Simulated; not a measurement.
# The potential across 12 layers of SrO(110)

A slab of 12 layers of SrO(110) between vacuum on both sides (PBEsol, 8 × 6 k-points in the plane). The curve is the electrostatic potential energy of an electron, averaged over planes parallel to the surface; zero is the valence edge.

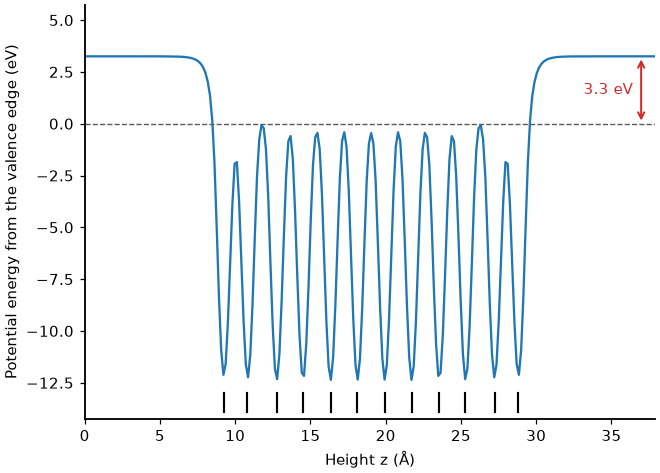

Away from the slab the potential is flat, and its height above the valence edge is the ionisation energy: 3.3 eV on both faces. The ticks at the foot mark the 12 atomic layers, 19.5 Å from the first to the last. Near the atoms the curve depends on how their cores are smoothed; only its flat parts count here. PBEsol puts the valence edge too high as a rule, so measured ionisation energies tend to be larger.

Unless a measurement is named, the values are calculated.

The run (SCF and DOS, PBEsol, SrO, 24 atoms, k-mesh 8×6×1, cutoff 420 eV) took 1.7 min on 4 threads of Arm Neoverse V1, shared host.
